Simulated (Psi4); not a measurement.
# C3H4 (cyclopropene): FNO-CCSD(T)/cc-pVDZ (occ tolerance 1e-05, sweep point 5)

What is the energy change on altering one bond length of C3H4 (cyclopropene) at FNO-CCSD(T)/cc-pVDZ (occ tolerance 1e-05, sweep point 5)? 

The calculation is run with Psi4 1.11.

### Step 1. The molecule

C3H4: 7 atoms, total charge 0, spin state singlet. As SMILES, `C1=CC1`. The shape is that of a PBE0-D4/def2-TZVP optimisation.

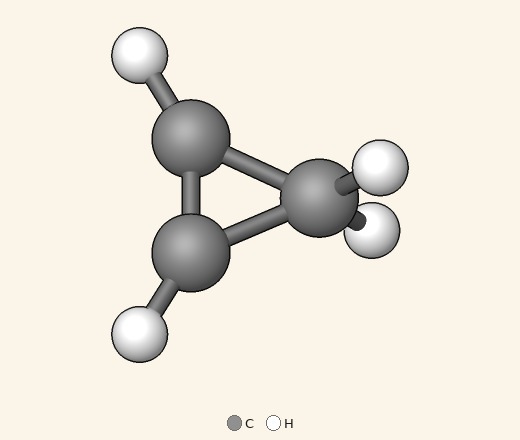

Viewed from a chosen angle; carbon grey, hydrogen white.

### Step 2. The energy at FNO-CCSD(T)/cc-pVDZ (occ tolerance 1e-05, sweep point 5)

Input file input.inp:

```
memory 1600 mb

molecule {
  C     -0.752090    -0.248530    -0.376670
  C      0.214970     0.558440    -0.641260
  C      0.341100    -0.196810     0.646440
  H     -1.695090    -0.691520    -0.647080
  H      0.670660     1.282600    -1.294370
  H      0.170440     0.318020     1.592540
  H      1.050010    -1.022200     0.720390
  units angstrom
  symmetry c1
}

set {
  basis cc-pVDZ
  puream true
  scf_type pk
  num_frozen_docc 3
  occ_tolerance 1e-05
}

energy('fno-ccsd(t)')
print_variables()
```

Launch:

```bash
psi4 -i input.inp -o input.out -n 1
```

input.out:

```text
Psi4 1.11 release

   => Loading Basis Set <=

    Name: CC-PVDZ
    Role: ORBITAL
    Keyword: BASIS

         ---------------------------------------------------------
                                   SCF
                              RHF Reference
                        1 Threads,   1525 MiB Core
         ---------------------------------------------------------

  ==> Geometry <==

    Molecular point group: c1
    Full point group: C1

    Geometry (in Angstrom), charge = 0, multiplicity = 1:

       Center              X                  Y                   Z               Mass
    ------------   -----------------  -----------------  -----------------  -----------------
         C           -0.698264964834    -0.279586073244    -0.274662492278    12.000000000000
         C            0.268795035166     0.527383926756    -0.539252492278    12.000000000000
         C            0.394925035166    -0.227866073244     0.748447507722    12.000000000000
         H           -1.641264964834    -0.722576073244    -0.545072492278     1.007825032230
         H            0.724485035166     1.251543926756    -1.192362492278     1.007825032230
         H            0.224265035166     0.286963926756     1.694547507722     1.007825032230
         H            1.103835035166    -1.053256073244     0.822397507722     1.007825032230

  Running in c1 symmetry.

  Rotational constants: A =      1.01479  B =      0.73912  C =      0.46745 [cm^-1]
  Rotational constants: A =  30422.54687  B =  22158.40761  C =  14013.78170 [MHz]
  Nuclear repulsion =   64.112493711741223

  Charge       = 0
  Multiplicity = 1
  Electrons    = 22
  Nalpha       = 11
  Nbeta        = 11

  ==> Algorithm <==

  SCF Algorithm Type is PK.
  DIIS enabled.
  MOM disabled.
  Fractional occupation disabled.
  Guess Type is SAD.
  Energy threshold   = 1.00e-08
  Density threshold  = 1.00e-08
  Integral threshold = 1.00e-12

  ==> Primary Basis <==

  Basis Set: CC-PVDZ
    Blend: CC-PVDZ
    Number of shells: 30
    Number of basis functions: 62
    Number of Cartesian functions: 65
    Spherical Harmonics?: true
    Max angular momentum: 2

  ==> Integral Setup <==

  Using in-core PK algorithm.
   Calculation information:
      Number of atoms:                   7
      Number of AO shells:              30
      Number of primitives:             86
      Number of atomic orbitals:        65
      Number of basis functions:        62

      Integral cutoff                 1.00e-12
      Number of threads:                 1

  Performing in-core PK
  Using 3816162 doubles for integral storage.
  We computed 108345 shell quartets total.
  Whereas there are 108345 unique shell quartets.

  ==> DiskJK: Disk-Based J/K Matrices <==

    J tasked:                  Yes
    K tasked:                  Yes
    wK tasked:                  No
    Memory [MiB]:             1144
    Schwarz Cutoff:          1E-12

  Minimum eigenvalue in the overlap matrix is 1.7727784419E-03.
  Reciprocal condition number of the overlap matrix is 3.3826494826E-04.
    Using symmetric orthogonalization.

  ==> Pre-Iterations <==

  SCF Guess: Superposition of Atomic Densities via on-the-fly atomic UHF (no occupation information).

   -------------------------
    Irrep   Nso     Nmo
   -------------------------
     A         62      62
   -------------------------
    Total      62      62
   -------------------------

  ==> Iterations <==

                        Total Energy        Delta E     RMS |[F,P]|

   @RHF iter SAD:  -115.35719139640068   -1.15357e+02   0.00000e+00
   @RHF iter   1:  -115.78051129185494   -4.23320e-01   4.59747e-03 ADIIS/DIIS
   @RHF iter   2:  -115.82502326975852   -4.45120e-02   1.91471e-03 ADIIS/DIIS
   @RHF iter   3:  -115.83254995838767   -7.52669e-03   3.54588e-04 ADIIS/DIIS
   @RHF iter   4:  -115.83298100199862   -4.31044e-04   5.69660e-05 DIIS
   @RHF iter   5:  -115.83299261042565   -1.16084e-05   1.91251e-05 DIIS
   @RHF iter   6:  -115.83299404215214   -1.43173e-06   5.35331e-06 DIIS
   @RHF iter   7:  -115.83299416955113   -1.27399e-07   9.76898e-07 DIIS
   @RHF iter   8:  -115.83299417550700   -5.95587e-09   1.67276e-07 DIIS
   @RHF iter   9:  -115.83299417567012   -1.63126e-10   2.53046e-08 DIIS
   @RHF iter  10:  -115.83299417567352   -3.39639e-12   3.37858e-09 DIIS
  Energy and wave function converged.

  ==> Post-Iterations <==

    Orbital Energies [Eh]
    ---------------------

    Doubly Occupied:

       1A    -11.247930     2A    -11.245708     3A    -11.243026
       4A     -1.162902     5A     -0.822168     6A     -0.764960
       7A     -0.679042     8A     -0.594629     9A     -0.491153
      10A     -0.420162    11A     -0.356072

    Virtual:

      12A      0.170219    13A      0.216599    14A      0.219959
      15A      0.221680    16A      0.270435    17A      0.329759
      18A      0.375044    19A      0.439389    20A      0.554051
      21A      0.632253    22A      0.677405    23A      0.698267
      24A      0.746814    25A      0.749834    26A      0.797856
      27A      0.846202    28A      0.857442    29A      0.903419
      30A      0.938380    31A      0.944489    32A      1.043705
      33A      1.184256    34A      1.219504    35A      1.251578
      36A      1.252925    37A      1.316712    38A      1.508615
      39A      1.538678    40A      1.567375    41A      1.568611
      42A      1.695035    43A      1.803713    44A      1.806766
      45A      1.894769    46A      1.920270    47A      1.959235
      48A      1.961279    49A      1.991226    50A      2.207013
      51A      2.210510    52A      2.286103    53A      2.361083
      54A      2.397225    55A      2.441395    56A      2.563283
      57A      2.610692    58A      2.737375    59A      2.804628
      60A      2.946144    61A      3.058083    62A      3.459136

    Final Occupation by Irrep:
              A
    DOCC [    11 ]
    NA   [    11 ]
    NB   [    11 ]

  @RHF Final Energy:  -115.83299417567352

   => Energetics <=

    Nuclear Repulsion Energy =             64.1124937117412230
    One-Electron Energy =                -281.8354728497496922
    Two-Electron Energy =                 101.8899849623349496
    Total Energy =                       -115.8329941756735195

Computation Completed

Properties will be evaluated at   0.000000,   0.000000,   0.000000 [a0]

Properties computed using the SCF density matrix

 Multipole Moments:

 ------------------------------------------------------------------------------------
     Multipole            Electronic (a.u.)      Nuclear  (a.u.)        Total (a.u.)
 ------------------------------------------------------------------------------------

 L = 1.  Multiply by 2.5417464519 to convert [e a0] to [Debye]
 Dipole X            :         -0.4798486            0.3856001           -0.0942485
 Dipole Y            :          0.2768661           -0.2224843            0.0543818
 Dipole Z            :         -0.9093785            0.7307669           -0.1786116
 Magnitude           :                                                    0.2091465

 ------------------------------------------------------------------------------------

	total time  =          2 seconds =       0.03 minutes
 MINTS: Wrapper to libmints.

   Calculation information:
      Number of threads:                 1
      Number of atoms:                   7
      Number of AO shells:              30
      Number of SO shells:              30
      Number of primitives:             86
      Number of atomic orbitals:        65
      Number of basis functions:        62

      Number of irreps:                  1
      Integral cutoff                 1.00e-12
      Number of functions per irrep: [  62 ]

 OEINTS: Overlap, kinetic, potential, dipole, and quadrupole integrals
         stored in file 35.

      Computing two-electron integrals...done
      Computed 1893340 non-zero two-electron integrals.
        Stored in file 33.

        *******************************************************
        *                                                     *
        *               Frozen Natural Orbitals               *
        *                                                     *
        *******************************************************

        ==> Transform (OV|OV) integrals <==

	Presorting SO-basis two-electron integrals.
	Sorting File: SO Ints (nn|nn) nbuckets = 1
	Constructing frozen core operators
	Starting first half-transformation.
	Sorting half-transformed integrals.
	First half integral transformation complete.
	Starting second half-transformation.
	Two-electron integral transformation complete.

        ==> Build MP2 amplitudes, OPDM, and NOs <==

        OS MP2 correlation energy:            -0.302970719490
        SS MP2 correlation energy:            -0.096750480203
        MP2 correlation energy:               -0.399721199694
      * MP2 total energy:                   -116.232715375367

        Cutoff for significant NO occupancy: 1.000e-05

        No. virtuals per irrep (original):  [  51 ]
        No. virtuals per irrep (truncated): [  51 ]

        Retaining 51 of 51 virtual orbitals.

	total time  =          0 seconds =       0.00 minutes

        ==> Transform all two-electron integrals <==

	Presorting SO-basis two-electron integrals.
	Sorting File: SO Ints (nn|nn) nbuckets = 1
	Constructing frozen core operators
	Starting first half-transformation.
	Sorting half-transformed integrals.
	First half integral transformation complete.
	Starting second half-transformation.
	Two-electron integral transformation complete.

	total time  =          1 seconds =       0.02 minutes

        **********************************************************
        *                                                        *
        *                   CCSD Integral Sort                   *
        *                                                        *
        **********************************************************

        CC integral sort will use                     80.49 mb

        Number of (ab|cd) temporary files:                2
        Number of (ab|ci) temporary files:                3
        Starting temporary file number:                 270

        Initial sort........done.

        Sort (IJ|KL)........done.
        Sort (IJ|KA) 1/2....done.
        Sort (IJ|KA) 2/2....done.
        Sort (IA|JB)........done.
        Sort (IJ|AB)........done.
        Sort (IA|BC) 1/3....done.
        Sort (IA|BC) 2/3....done.
        Sort (IA|BC) 3/3....done.
        Sort (AB|CD) 1/2....done.
        Sort (AB|CD) 2/2....done.

	total time  =          1 seconds =       0.02 minutes

        *****************************************************
        *                                                   *
        *                       CCSD                        *
        *                                                   *
        *****************************************************

  ==> Input parameters <==

        Freeze core orbitals?                 yes
        Use frozen natural orbitals?          yes
        r_convergence:                  1.000e-07
        e_convergence:                  1.000e-06
        Number of DIIS vectors:                 8
        Number of frozen core orbitals:         3
        Number of active occupied orbitals:     8
        Number of active virtual orbitals:     51
        Number of frozen virtual orbitals:      0

  ==> Memory <==

        available memory =                           1525.88 mb
        minimum memory requirements for CCSD =          3.86 mb
        (T) algorithm:                                  2.76 mb (low-memory)
        memory requirements for CCSD(T) =               2.76 mb

  ==> Define tiling <==

        v(ab,cd) diagrams will be evaluated in   1 blocks.
        v(ab,ci) diagrams will be evaluated in   1 blocks over ov2.
        v(ab,ci) diagrams will be evaluated in   1 blocks over ov.

  Allocate cpu memory (    17.28 mb).....done.
  Initialize cpu memory..................done.

  ==> MP4(SDQ) <==

        1st-order doubles amplitudes...............done.
        MP2 energy.................................done.
        MP3 energy.................................done.
        2nd-order singles and doubles amplitudes...done.
        MP4(SD)....................................done.
        MP4(Q).....................................done.

  Begin singles and doubles coupled cluster iterations

   Iter  DIIS          Energy       d(Energy)          |d(T)|     time
      0   0 1   -0.4260626273   -0.4260626273    0.0166912824        1
      1   1 1   -0.4281178459   -0.0020552186    0.0081702935        0
      2   2 1   -0.4295338175   -0.0014159716    0.0041299887        0
      3   3 1   -0.4295348757   -0.0000010582    0.0006528817        0
      4   4 1   -0.4294971671    0.0000377085    0.0002256522        1
      5   5 1   -0.4294928748    0.0000042923    0.0000397149        0
      6   6 1   -0.4294954759   -0.0000026011    0.0000125958        0
      7   7 1   -0.4294955288   -0.0000000529    0.0000027788        0
      8   8 1   -0.4294953662    0.0000001625    0.0000007434        0
      9   8 2   -0.4294953717   -0.0000000055    0.0000001801        1
     10   8 3   -0.4294953725   -0.0000000008    0.0000000542        0

  CCSD iterations converged!

        T1 diagnostic:                         0.008887560665
        D1 diagnostic:                         0.026374962455

        OS MP2 FNO correction:                -0.000000000000
        SS MP2 FNO correction:                 0.000000000000
        MP2 FNO correction:                    0.000000000000

        OS MP2 correlation energy:            -0.302970719490
        SS MP2 correlation energy:            -0.096750480203
        MP2 correlation energy:               -0.399721199694
      * MP2 total energy:                   -116.232715375367

        OS MP2.5 correlation energy:          -0.318470725268
        SS MP2.5 correlation energy:          -0.093852744285
        MP2.5 correlation energy:             -0.412323469553
      * MP2.5 total energy:                 -116.245317645226

        OS MP3 correlation energy:            -0.333970731045
        SS MP3 correlation energy:            -0.090955008367
        MP3 correlation energy:               -0.424925739412
      * MP3 total energy:                   -116.257919915085

        OS MP4(SDQ) correlation energy:       -0.340425522923
        SS MP4(SDQ) correlation energy:       -0.082581027423
        MP4(SDQ) correlation energy:          -0.428696472467
      * MP4(SDQ) total energy:              -116.261690648141

        OS CCSD correlation energy:           -0.342915702493
        SS CCSD correlation energy:           -0.086579670038
        CCSD correlation energy:              -0.429495372531
      * CCSD total energy:                  -116.262489548204

  Total time for CCSD iterations:        1.51 s (user)
                                         0.65 s (system)
                                            3 s (total)

  Time per iteration:                    0.14 s (user)
                                         0.06 s (system)
                                         0.30 s (total)

	total time  =          3 seconds =       0.05 minutes

        ==> Resort (ov|vv) integrals for low-memory (T) computation <==

        *******************************************************
        *                                                     *
        *                      CCSD(T)                        *
        *                                                     *
        *******************************************************

        Using low-memory algorithm.

        num_threads:                      1
        available memory:        1525.88 mb
        memory requirements:        2.76 mb

        Number of abc combinations: 23426

        Computing (T) correction...

        % complete  total time
              10.0         0 s
              20.0         1 s
              30.0         1 s
              40.0         1 s
              50.0         1 s
              60.0         2 s
              70.0         2 s
              80.0         3 s
              90.0         3 s

        (T) energy                            -0.015917272786

        CCSD(T) correlation energy            -0.445412645316
      * CCSD(T) total energy                -116.278406820990

	total time  =          3 seconds =       0.05 minutes

  Variable Map:
  ----------------------------------------------------------------------------
  "(T) CORRECTION ENERGY"                  =>      -0.015917272786
  "CC D1 DIAGNOSTIC"                       =>       0.026374962455
  "CC T1 DIAGNOSTIC"                       =>       0.008887560665
  "CCSD CORRELATION ENERGY"                =>      -0.429495372531
  "CCSD DOUBLES ENERGY"                    =>      -0.429495372531
  "CCSD ITERATIONS"                        =>      11.000000000000
  "CCSD OPPOSITE-SPIN CORRELATION ENERGY"  =>      -0.342915702493
  "CCSD SAME-SPIN CORRELATION ENERGY"      =>      -0.086579670038
  "CCSD SINGLES ENERGY"                    =>       0.000000000000
  "CCSD TOTAL ENERGY"                      =>    -116.262489548204
  "CCSD(T) CORRELATION ENERGY"             =>      -0.445412645316
  "CCSD(T) TOTAL ENERGY"                   =>    -116.278406820990
  "CURRENT CORRELATION ENERGY"             =>      -0.445412645316
  "CURRENT ENERGY"                         =>    -116.278406820990
  "CURRENT REFERENCE ENERGY"               =>    -115.832994175674
  "DD SOLVATION ENERGY"                    =>       0.000000000000
  "HF KINETIC ENERGY"                      =>     115.705548037639
  "HF POTENTIAL ENERGY"                    =>    -231.538542213312
  "HF TOTAL ENERGY"                        =>    -115.832994175674
  "HF VIRIAL RATIO"                        =>       2.001101469551
  "MP2 CORRELATION ENERGY"                 =>      -0.399721199694
  "MP2 DOUBLES ENERGY"                     =>      -0.399721199694
  "MP2 OPPOSITE-SPIN CORRELATION ENERGY"   =>      -0.302970719490
  "MP2 SAME-SPIN CORRELATION ENERGY"       =>      -0.096750480203
  "MP2 SINGLES ENERGY"                     =>       0.000000000000
  "MP2 TOTAL ENERGY"                       =>    -116.232715375367
  "MP2.5 CORRELATION ENERGY"               =>      -0.412323469553
  "MP2.5 DOUBLES ENERGY"                   =>      -0.412323469553
  "MP2.5 OPPOSITE-SPIN CORRELATION ENERGY" =>      -0.318470725268
  "MP2.5 SAME-SPIN CORRELATION ENERGY"     =>      -0.093852744285
  "MP2.5 SINGLES ENERGY"                   =>       0.000000000000
  "MP2.5 TOTAL ENERGY"                     =>    -116.245317645226
  "MP3 CORRELATION ENERGY"                 =>      -0.424925739412
  "MP3 DOUBLES ENERGY"                     =>      -0.424925739412
  "MP3 OPPOSITE-SPIN CORRELATION ENERGY"   =>      -0.333970731045
  "MP3 SAME-SPIN CORRELATION ENERGY"       =>      -0.090955008367
  "MP3 SINGLES ENERGY"                     =>       0.000000000000
  "MP3 TOTAL ENERGY"                       =>    -116.257919915085
  "MP4(SDQ) CORRELATION ENERGY"            =>      -0.428696472467
  "MP4(SDQ) TOTAL ENERGY"                  =>    -116.261690648141
  "NUCLEAR REPULSION ENERGY"               =>      64.112493711741
  "ONE-ELECTRON ENERGY"                    =>    -281.835472849750
  "PCM POLARIZATION ENERGY"                =>       0.000000000000
  "PE ENERGY"                              =>       0.000000000000
  "SCF ITERATION ENERGY"                   =>    -115.832994175674
  "SCF ITERATIONS"                         =>      10.000000000000
  "SCF TOTAL ENERGY"                       =>    -115.832994175674
  "TWO-ELECTRON ENERGY"                    =>     101.889984962335

  Array Variable Map:
  ----------------------------------------------------------------------------
  "CURRENT DIPOLE"                         =>      -0.094248542704 ... -0.178611615461 1 by 3
  "SCF DIPOLE"                             =>      -0.094248542704 ... -0.178611615461 1 by 3
  "SCF TOTAL ENERGIES"                     =>    -115.357191396401 ... -115.832994175674 1 by 11

    Psi4 run time: 0:00:11.63
```

It took 14 s on 1 thread of AMD EPYC 7R43 (Zen 3), shared host; peak memory 0.32 GiB.

[end of part 1 of 2]
